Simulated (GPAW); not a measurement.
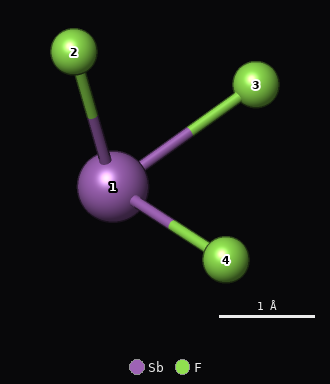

**Figure 1.** The structure (ball-and-stick view, seen at a tilt; atoms are numbered from 1 in the order of the input). Sticks mark near contacts.

## Property calculation of SbF$_{3}$

The run: property calculation of SbF$_{3}$, SMILES [F][Sb]([F])[F]. Method and program: B3LYP/plane waves, RKS, dispersion D4, scalar-relativistic datasets (GPAW 26.7.0).

The run did not end well. The geometry comes from this level: GFN2-xTB.

### Input file (run.py)
```python
import numpy as np
from ase.calculators.mixing import SumCalculator
from ase.io.zmatrix import parse_zmatrix
from ase.units import Debye
from dftd4.ase import DFTD4
from gpaw import GPAW, PW

atoms = parse_zmatrix("""
Sb
F 1 1.949888
F 1 1.950497 2 88.17073
F 1 1.950588 2 88.13119 3 88.04048
""")
atoms.center(vacuum=3.5)
atoms.pbc = True

calculator = GPAW(mode=PW(600), xc="B3LYP", maxiter=60, txt="-")
atoms.calc = SumCalculator([DFTD4(method="B3LYP"), calculator])

energy = atoms.get_potential_energy()
print(f"Energy                  {energy:.5f} eV")
forces = atoms.get_forces()
print("Forces (eV/Ang)")
for symbol, f in zip(atoms.symbols, forces):
    print(f'{symbol:2} {f[0]:9.4f} {f[1]:9.4f} {f[2]:9.4f}')
dipole = calculator.get_dipole_moment(atoms) / Debye
print(f"Dipole                  {np.linalg.norm(dipole):.3f} D")
homo, lumo = calculator.get_homo_lumo()
print(f"HOMO = {homo:.3f} eV")
print(f"LUMO: {lumo:.3f} eV")
print(f"Gap = {lumo - homo:.3f} eV")
```

Hardware: 1 thread of Arm Neoverse V1, 24 GiB of memory available, shared host.

Launched with:
```bash
OMP_NUM_THREADS=1 python run.py
```

### The program's output
```
__  _  _
 | _ |_)|_||  |
 |__||  | ||/\| - 26.7.0

units:  Angstrom and eV
cores:  1
OpenMP: False

Versions:
  Python: 3.12.14
  ASE:    3.29.0
  Numpy:  2.5.5
  Scipy:  1.18.1
  Libxc:  7.0.0

        _gpaw.cpython-312-aarch64-linux-gnu.so

Input parameters:
  mode=PW(ecut=600.0),
  maxiter=60,
  xc=XC(name='B3LYP')

Diagonalizing LCAO Hamiltonian
Converting LCAO to pw mode
      .---------------------.
     /|                     |
    / |                     |
   /  |                     |
  /   |                     |
 *    |                     |
 |    |      F              |
 |    |     Sb  F           |
 |    |                     |
 |    |                     |
 |    |     F               |
 |    .---------------------.
 |   /                     /
 |  /                     /
 | /                     /
 |/                     /
 *---------------------*

Atoms  # Å, Bohr magnetons
|   | symbol |        x |        y |        z |    initial magnetic moments |
|---|--------|----------|----------|----------|-----------------------------|
| 0 |     Sb | 3.500000 | 3.500000 | 5.448410 | ( 0.0000,  0.0000,  0.0000) |
| 1 |      F | 5.449888 | 3.500000 | 5.448410 | ( 0.0000,  0.0000,  0.0000) |
| 2 |      F | 3.562263 | 5.449503 | 5.448410 | ( 0.0000,  0.0000,  0.0000) |
| 3 |      F | 3.563611 | 3.566662 | 3.500000 | ( 0.0000,  0.0000,  0.0000) |

Unit cell  # Å
| periodic |        x |        y |        z |  lengths |    angles |
|----------|----------|----------|----------|----------|-----------|
|      yes | 8.949888 | 0.000000 | 0.000000 | 8.949888 | 90.000000 |
|      yes | 0.000000 | 8.949503 | 0.000000 | 8.949503 | 90.000000 |
|      yes | 0.000000 | 0.000000 | 8.948410 | 8.948410 | 90.000000 |

Number of symmetries: 1
Symmetry operations  # r_c * U_cc + t_c -> r_c
|   | kind |            matrix            |
|---|------|------------------------------|
| 0 |  E   |  1, 0, 0,  0, 1, 0,  0, 0, 1 |

BZ-sampling:
  Number of BZ points: 1
  Number of IBZ points: 1

  Monkhorst-Pack size: [1, 1, 1]
  Monkhorst-Pack shift: [0, 0, 0]

K-points  # in reciprocal-cell coordinates
|   |                                coordinates |     weight |
|---|--------------------------------------------|------------|
| 0 | (  0.00000000,   0.00000000,   0.00000000) | 1.00000000 |

Plane wave coefficients: 11924
Cutoff: 600.0 eV

Spin-components: 1 (collinear spins)
Bands:           21
Projectors:      21
Spin-degeneracy: 2
Datatype:        float64

  Storage: CPU
  Wave functions: 4_006_464 bytes (4_006_464 per core)
  Projectors: 4_578_816 bytes (4_578_816 per core)

Parallelization:
  kpt:    1
  domain: 1
  band:   1

Density:
  Valence electrons: 36.0
  Components: 1
  Grid points: [54 54 54]
  Charge: 0.0  # |e|

Potential:
  Grid points: [54 54 54]

species:
  Sb:
    name:    Antimony
    Z:       51.0
    valence: 15
    core:    36
    charge:  0.0  # [|e|]
    file:    Sb.PBE.gz
    compensation charges:
      type: gauss
      rc: 0.36  # [Å]
      lmax: 2
    cutoffs:
      filter: 2.23  # [Å]
      core: 2.23  # [Å]
    projectors
    | kind |    occ | energy [eV] | rcut [Å] |
    |------|--------|-------------|----------|
    |   5s |  2.000 |     -12.815 |    1.154 |
    |   5p |  3.000 |      -4.830 |    1.233 |
    |   4d | 10.000 |     -33.514 |    1.196 |
    |    s |        |      14.396 |    1.154 |
    |    p |        |      22.381 |    1.233 |
    |    d |        |      -6.303 |    1.196 |

    Using partial waves for Sb as LCAO basis

  F:
    name:    Fluorine
    Z:       9.0
    valence: 7
    core:    2
    charge:  0.0  # [|e|]
    file:    F.PBE.gz
    compensation charges:
      type: gauss
      rc: 0.20  # [Å]
      lmax: 2
    cutoffs:
      filter: 1.14  # [Å]
      core: 0.74  # [Å]
    projectors
    | kind |    occ | energy [eV] | rcut [Å] |
    |------|--------|-------------|----------|
    |   2s |  2.000 |     -29.898 |    0.635 |
    |   2p |  5.000 |     -11.110 |    0.635 |
    |    s |        |      -2.687 |    0.635 |
    |    p |        |      16.102 |    0.635 |
    |    d |        |       0.000 |    0.635 |

    Using partial waves for F as LCAO basis

Reference energy: -184423.800604  # eV

eigensolver:
  PPCG
  Converge bands: occupied
  niter=2

density mixing:
  MSR1-Mixer
  Pratt-step length: 0.05
  Maximum mixing coefficient: 0.75
  Old densities: 10
  SVD Regularization: 0.005
  Good broyden scale: 1.0
  Trust region scale: 1.0
  Backstep threshold: 4.0
  History deletion threshold: 6.0
  Fourier metric: weight=20.0, sigma=0.015

occupation numbers:
  Fermi-Dirac:
    width: 0.1000  # eV

poisson solver:
  ecut: 4800.0  # eV

xc functional:
  name: HYB_GGA_XC_B3LYP with 2 nearest neighbor stencil

Initialization done in: 1.075 s

convergence criteria:
- Maximum [total energy] change in last 3 cyles: 0.0005 eV / valence electron
- Maximum integral of absolute [dens]ity change: 0.0001 electrons / valence electron
- Maximum integral of absolute [eigenst]ate change: 4e-08 eV^2 / valence electron
maximum number of iterations: 60

IBZ(<points: 1, symmetries: 1>)
Occupied bands: 18
Transforming wave functions from IBZ to BZ: 0.004 seconds
Distributing wave functions and iFFT-ing to real space: 0.047 seconds
SCF iterations
|iter     |     time |      energy | eigst |  dens |
|---------|----------|-------------|-------|-------|
|iter:   1| 00:00:13 |-1107.456777 | +0.53 |       |
|iter:   2| 00:00:25 |-167769.448560 | +6.78 | -0.81 |
|iter:   3| 00:00:37 |-16895.036171 | +5.74 | +0.29 |
|iter:   4| 00:00:49 |-1519298986.428102 |+14.15 | +0.18 |
|iter:   5| 00:01:02 |-305921975.134246 |+13.69 | +0.48 |
|iter:   6| 00:01:13 |-2951376.520268 | +9.56 | +0.31 |
|iter:   7| 00:01:25 |-278417.847393 | +7.43 | +0.30 |
|iter:   8| 00:01:37 |-44090314.011389 |+12.46 | +0.29 |
|iter:   9| 00:01:49 |-1510111792751.781494 |+19.20 | +0.20 |
|iter:  10| 00:02:00 |-358613.401587 | +7.65 | +1.55 |
|iter:  11| 00:02:12 |-607240.117046 | +8.25 | +0.29 |
|iter:  12| 00:02:24 |-342694.124382 | +7.69 | +0.29 |
|iter:  13| 00:02:35 |-768970.748504 | +8.82 | +0.29 |
|iter:  14| 00:02:47 |-4998361.797828 |+10.36 | +0.28 |
|iter:  15| 00:02:59 |-5599809.109592 | +9.90 | +0.29 |
|iter:  16| 00:03:11 |-9040410.061449 |+10.09 | +0.29 |
|iter:  17| 00:03:23 |-9566289.374793 | +9.74 | +0.29 |
|iter:  18| 00:03:35 |-9629137.072409 | +9.40 | +0.29 |
|iter:  19| 00:03:47 |-3222578.325515 | +9.32 | +0.29 |
|iter:  20| 00:03:59 |-1995482.047733 | +9.37 | +0.28 |
|iter:  21| 00:04:11 |-1838950.213190 | +9.50 | +0.27 |
|iter:  22| 00:04:23 |-2676568.710647 | +9.83 | +0.27 |
|iter:  23| 00:04:34 |-2534022.880923 | +9.68 | +0.27 |
|iter:  24| 00:04:46 |-1846114.536724 |+10.05 | +0.26 |
|iter:  25| 00:04:59 |-24514265.339796 |+11.61 | +0.27 |
|iter:  26| 00:05:11 |-54888123.563619 |+12.38 | +0.27 |
|iter:  27| 00:05:23 |-15581167.849593 |+11.34 | +0.26 |
|iter:  28| 00:05:35 |-59470300.765706 |+12.70 | +0.24 |
|iter:  29| 00:05:47 |-5511844.793457 |+10.54 | +0.24 |
|iter:  30| 00:05:59 |-1977593.955214 | +9.37 | +0.26 |
|iter:  31| 00:06:11 |-1329735.658377 | +9.11 | +0.25 |
|iter:  32| 00:06:23 |-1763401.245717 | +9.19 | +0.26 |
|iter:  33| 00:06:35 |-1224386.138758 | +9.12 | +0.25 |
|iter:  34| 00:06:47 |-1220847.621857 | +9.05 | +0.25 |
|iter:  35| 00:06:59 |-2045945.570411 | +9.49 | +0.26 |
|iter:  36| 00:07:11 |-10220733.520776 |+11.28 | +0.26 |
|iter:  37| 00:07:23 |-56835733.757195 |+12.37 | +0.24 |
|iter:  38| 00:07:36 |-344056388.528029 |+13.93 | +0.22 |
|iter:  39| 00:07:48 |-477863870.417503 |+14.09 | +0.26 |
|iter:  40| 00:08:00 |-146160386.282069 |+12.99 | +0.29 |
|iter:  41| 00:08:12 |-173382570.979476 |+13.38 | +0.27 |
|iter:  42| 00:08:24 |-138534026.004055 |+12.90 | +0.26 |
|iter:  43| 00:08:36 |-118864423.856444 |+13.00 | +0.25 |
|iter:  44| 00:08:48 |-36406819.239906 |+11.88 | +0.26 |
|iter:  45| 00:09:00 |-16934573.509122 |+11.41 | +0.25 |
|iter:  46| 00:09:12 |-12038202.501044 |+10.90 | +0.25 |
|iter:  47| 00:09:24 |-6863203.291278 |+10.67 | +0.24 |
|iter:  48| 00:09:36 |-20894407.050727 |+11.60 | +0.24 |
|iter:  49| 00:09:48 |-3097844.761494 | +9.81 | +0.24 |
|iter:  50| 00:10:00 |-13718098.270851 |+10.91 | +0.24 |
|iter:  51| 00:10:12 |-18398002.554474 |+11.38 | +0.25 |
|iter:  52| 00:10:24 |-2293915.338155 | +9.74 | +0.23 |
|iter:  53| 00:10:36 |-1823805.680498 | +9.33 | +0.24 |
|iter:  54| 00:10:49 |-1668312.389478 | +9.33 | +0.25 |
|iter:  55| 00:11:01 |-2741306.693247 | +9.60 | +0.25 |
|iter:  56| 00:11:13 |-2397157.598210 | +9.68 | +0.25 |
|iter:  57| 00:11:25 |-5835318.795434 |+10.77 | +0.25 |
|iter:  58| 00:11:37 |-10044144.871359 |+11.00 | +0.25 |
|iter:  59| 00:11:49 |-9040905.999593 |+10.84 | +0.24 |
|iter:  60| 00:12:01 |-9240803.018488 |+10.92 | +0.23 |
gpaw.KohnShamConvergenceError
```

### Outcome

| quantity | value |
| --- | --- |
| outcome | not converged |
| wall time | 12 min |
| peak memory | 0.44 GiB |

### What went wrong

The run did not converge. Its last values are not results.
